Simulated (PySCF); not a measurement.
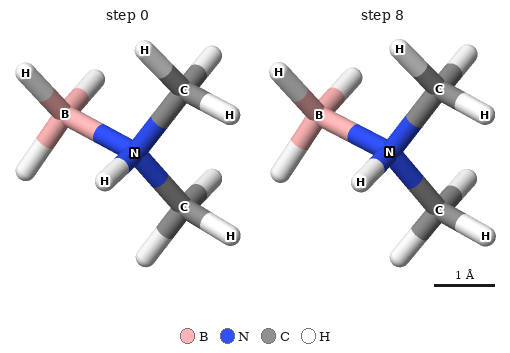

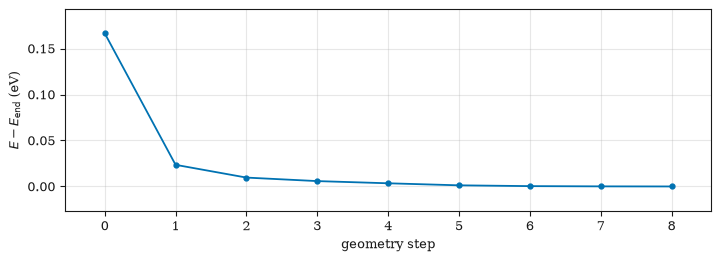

First and last geometry of a relaxation of C₂H₁₀BN, with the history of the run. A stick model, seen at a tilt.

The start comes from GFN2-xTB. Its atoms were then displaced at random by about 0.01 Å.

Level of theory: PySCF 2.14.0, density-fitted response routines, PBE0-D3(BJ)/def2-SVP geometry optimisation, gas phase. 

What do the curves and the structures tell?

It converged. After 8 geometry steps the energy has fallen by 0.167 eV. The atom that moves furthest after the best rigid fit is an H atom (0.052 Å). Largest moves by element: H 0.052 Å, C 0.050 Å, B 0.024 Å, N 0.010 Å. Some distances before and after: C–N 1.420 → 1.467 Å, B–H 1.180 → 1.226 Å, C–H 1.139 → 1.096 Å, C–H 1.070 → 1.098 Å. Bond angles that change, for instance: H–C–H 104.6° → 108.3°, N–C–H 111.2° → 108.3°, C–N–H 110.7° → 108.0°. Cost: 53 s on 1 thread of Arm Neoverse N1 (shared host).

```csv
step,"E − E(0), eV"
0,0.0000
1,-0.1431
2,-0.1570
3,-0.1608
4,-0.1632
5,-0.1654
6,-0.1663
7,-0.1666
8,-0.1666
```
